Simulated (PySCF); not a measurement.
**NMR shielding calculation, with input and output: C₄H₁₅NSi₂**

The run: NMR shielding calculation of C₄H₁₅NSi₂. Method and program: GIAO PBE0/pcSseg-1 NMR shielding, non-relativistic, gas phase (PySCF 2.14.0).

The geometry comes from this level: GFN2-xTB. Figures and captions count atoms from 1; the log counts them from 0 in places.

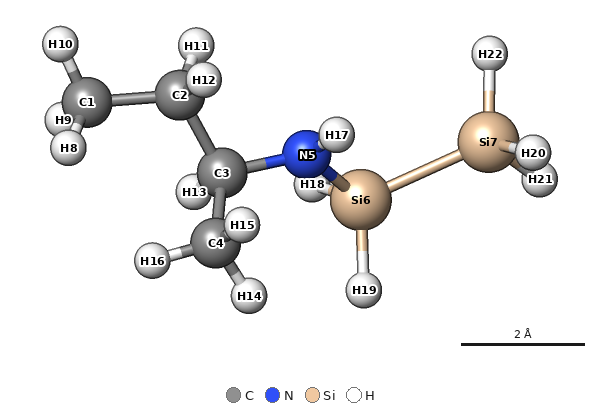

**Figure 1.** The input geometry (ball-and-stick view, seen at a tilt; atoms are numbered from 1 in the order of the input).

Input
```
{"job": {"xc": "PBE0", "basis": "pcSseg-1", "kind": "nmr", "pop": false}, "charge": 0, "multiplicity": 1}
C     -2.993534     0.170278     0.971967
C     -1.588935    -0.413059     0.884897
C     -0.731790     0.213321    -0.222696
C     -1.231759    -0.160757    -1.618377
N      0.646839    -0.183350    -0.038364
Si     1.990236     0.815233    -0.417517
Si     3.873372    -0.366315     0.157345
H     -3.566800    -0.048618     0.074877
H     -2.949537     1.249688     1.098281
H     -3.522155    -0.253247     1.822958
H     -1.072759    -0.249541     1.833590
H     -1.649088    -1.492209     0.720638
H     -0.758869     1.302827    -0.118381
H     -0.568018     0.262517    -2.368598
H     -1.241815    -1.243292    -1.735875
H     -2.234592     0.219736    -1.789359
H      0.747683    -1.186151    -0.092740
H      1.761001     2.048417     0.351949
H      2.014926     1.266812    -1.828445
H      4.013275    -1.647771    -0.545971
H      5.072507     0.406618    -0.172542
H      3.979401    -0.691751     1.582076
```

The first line tells a small driver script what to run in PySCF; the rest is the geometry in Å.

Run on 1 CPU thread, shared host.

Run as:
```bash
OMP_NUM_THREADS=1 python <driver script> task.json out
```

The program's output
```
coarse grid: 17960 points
cycle   1  E = -794.5415762261  dE =  3.541e-01  |g| = 4.892e-01  |ddm| = 3.963e+00
cycle   2  E = -794.5109699565  dE =  3.061e-02  |g| = 6.152e-01  |ddm| = 1.129e+00
cycle   3  E = -794.6002089520  dE = -8.924e-02  |g| = 7.827e-02  |ddm| = 7.287e-01
cycle   4  E = -794.6013840841  dE = -1.175e-03  |g| = 3.030e-02  |ddm| = 1.018e-01
cycle   5  E = -794.6015921302  dE = -2.080e-04  |g| = 4.780e-03  |ddm| = 2.976e-02
cycle   6  E = -794.6015968517  dE = -4.721e-06  |g| = 1.557e-03  |ddm| = 6.228e-03
final grid: 160256 points
cycle   7  E = -794.6404456316  dE = -4.320e-05  |g| = 9.679e-03  |ddm| = 3.195e-02
cycle   8  E = -794.6404331427  dE =  1.249e-05  |g| = 1.198e-02  |ddm| = 2.099e-02
cycle   9  E = -794.6404694433  dE = -3.630e-05  |g| = 9.214e-04  |ddm| = 1.220e-02
cycle  10  E = -794.6404696126  dE = -1.693e-07  |g| = 3.076e-04  |ddm| = 1.158e-03
cycle  11  E = -794.6404696322  dE = -1.956e-08  |g| = 6.096e-05  |ddm| = 2.992e-04
cycle  12  E = -794.6404696330  dE = -7.835e-10  |g| = 2.155e-05  |ddm| = 8.499e-05
```

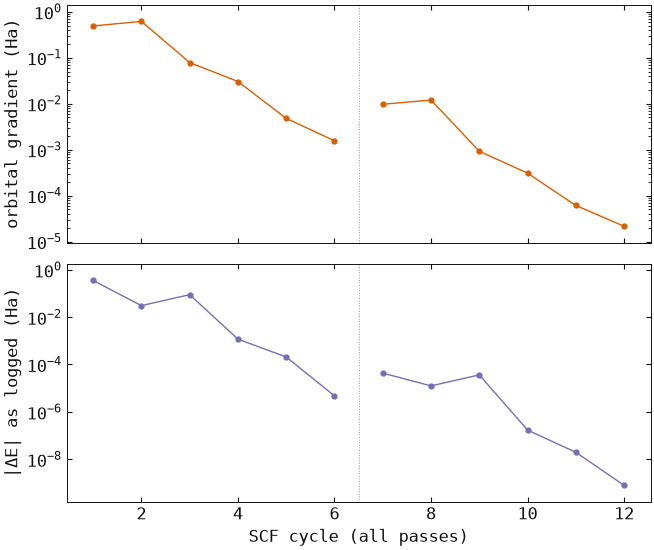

**Figure 2.** Convergence of the self-consistent field: orbital gradient and size of the energy change against the SCF cycle. The dotted line marks the change from a coarse to the final integration grid. The first 6 cycles use a coarse grid, the final grid takes over at cycle 7, and the field converges after 12 cycles in all.

```
converged SCF energy = -794.6404696330

GIAO shielding tensors (ppm)
atom      isotropic    diamagn.    paramagn.     s11        s22        s33       span
  0 C      172.178     245.906     -73.728    160.626    168.771    187.135     26.509
  1 C      146.943     248.163    -101.221    129.337    140.060    171.431     42.094
  2 C      129.419     243.922    -114.503    112.620    119.136    156.501     43.881
  3 C      163.185     249.293     -86.107    146.644    156.882    186.030     39.386
  4 N      221.665     326.062    -104.398    185.406    200.538    279.049     93.643
  5 Si     407.557     882.235    -474.678    362.346    373.949    486.376    124.029
  6 Si     471.162     880.232    -409.070    455.465    472.692    485.329     29.864
  7 H       30.744      29.455       1.289     25.960     30.127     36.144     10.184
  8 H       30.865      29.669       1.197     26.446     29.169     36.980     10.534
  9 H       30.511      27.303       3.208     25.730     27.592     38.212     12.482
 10 H       29.839      32.912      -3.073     24.804     30.687     34.026      9.222
 11 H       30.721      33.010      -2.289     26.960     31.022     34.181      7.221
 12 H       29.379      34.538      -5.159     25.690     30.307     32.140      6.450
 13 H       30.132      31.665      -1.533     25.578     29.287     35.530      9.952
 14 H       31.354      32.082      -0.728     28.752     28.895     36.417      7.665
 15 H       30.298      31.462      -1.165     25.100     29.170     36.622     11.522
 16 H       32.308      37.685      -5.378     23.667     33.159     40.097     16.430
 17 H       26.848      30.929      -4.081     23.231     25.665     31.647      8.416
 18 H       26.534      30.370      -3.836     22.359     25.326     31.917      9.558
 19 H       28.360      29.366      -1.006     24.969     26.644     33.468      8.499
 20 H       28.467      28.192       0.275     25.173     25.682     34.544      9.371
 21 H       28.315      29.334      -1.019     24.904     26.329     33.712      8.808
```

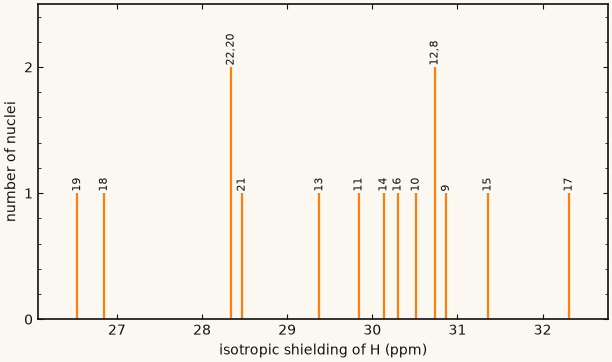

**Figure 3.** Isotropic shieldings of the hydrogen nuclei in this fixed geometry, labelled by atom number; shielding grows to the right, so chemical shift grows to the left. The least shielded is H19 (26.5 ppm), the most shielded H17 (32.3 ppm).

Results in brief

| quantity | value |
| --- | --- |
| outcome | converged |
| total energy | −794.640470 hartree |
| HOMO | −6.67 eV |
| LUMO | 0.02 eV |
| dipole moment | 1.29 D |
| isotropic shielding, C | 129.4 to 172.2 ppm |
| isotropic shielding, N | 221.7 ppm |
| isotropic shielding, Si | 407.6 to 471.2 ppm |
| isotropic shielding, H | 26.5 to 32.3 ppm |
| wall time | 28 s |
| peak memory | 0.97 GiB |

Hardware: one thread of AMD EPYC 7B13. The machine was shared with other jobs.
